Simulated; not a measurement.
# Single-point calculation of CH$_{5}$FOSn (charge −1)

System: CH$_{5}$FOSn, charge −1, multiplicity 2.
Method: PBE/def2-SVP, UKS, core potentials def2-SVP.

The geometry was optimised with PBE0/def2-SVP.

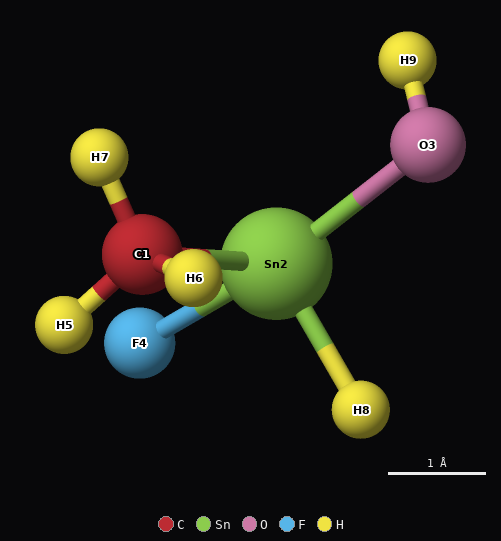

Figure 1. The structure as given in the input (ball-and-stick view, seen at a tilt; atoms are numbered from 1 in the order of the input). Sticks mark near contacts. Bond lengths as drawn: C–H 1.10 Å, C–Sn 2.21 Å, F–Sn 2.07 Å, H–O 0.97 Å, H–Sn 1.77 Å and O–Sn 2.14 Å.

Input
```yaml
crystal:
  periodic: [false, false, false]
  atoms:
    - {symbol: C, position_ang: [-0.302604, 1.206802, -0.208866]}
    - {symbol: Sn, position_ang: [-0.082387, -0.987439, -0.124366]}
    - {symbol: O, position_ang: [1.734211, -1.094142, 0.996550]}
    - {symbol: F, position_ang: [-1.528149, -1.320768, -1.562649]}
    - {symbol: H, position_ang: [-1.297537, 1.433563, -0.622309]}
    - {symbol: H, position_ang: [-0.208584, 1.639114, 0.800108]}
    - {symbol: H, position_ang: [0.463325, 1.660455, -0.857960]}
    - {symbol: H, position_ang: [-1.100181, -1.428055, 1.251689]}
    - {symbol: H, position_ang: [2.410407, -1.155930, 0.310702]}
basis:
  gaussian: {orbitals: def2-SVP}
total_charge: -1
magnetization: {spin_polarized: true, initial_magnetization: 1}
hamiltonian: {xc: {name: PBE}}
```

Run as:
```bash
dft run job.yaml --threads 1 --pin off --max-ram 3480MiB --events-out events.jsonl --progress --plain --runs-dir runs
```

What the program printed
```
Functional definition: PBE
  name "PBE"
  parameter kappa = 0.804
  parameter beta = 0.06672455060314922
  exchange = pbe_x(kappa = kappa, mu = beta*pi^2/3)
  correlation = pbe_c(beta = beta)
1030 factors; their error is unknown
mean field evaluation 1: about -11696.7864 eV, gradient 3.8e1 eV
mean field evaluation 2: about -11660.2398 eV, gradient 9.2e1 eV
mean field evaluation 4: about -11703.4202 eV, gradient 6.3e0 eV
mean field evaluation 8: about -11703.6090 eV, gradient 1.0e-1 eV
mean field evaluation 16: about -11703.5836 eV, gradient 2.3e-4 eV
mean field -11703.58361593 eV, -430.0987649117 hartree, gradient 1.7e-5 eV, S^2 0.751495; 0 other end points of the search recorded, 0 dependent functions left out
reference -11703.58365396 eV, -430.0987663092 hartree; 26, 25 occupied and 67, 68 virtual orbitals, 1030 factors
Total energy: -11703.58365396 eV, -430.0987663092 hartree
```

Key numbers

| quantity | value |
| --- | --- |
| outcome | converged |
| total energy | −430.098766 hartree |
| basis functions | 93 |
| ⟨S²⟩ | 0.751 |
| SCF solution under orbital rotations | stable |
| hardware | 1 thread of Intel Xeon (Sapphire Rapids), 32 GiB of memory available, shared host |
| wall time | 2.5 s |
| peak memory | 0.15 GiB |
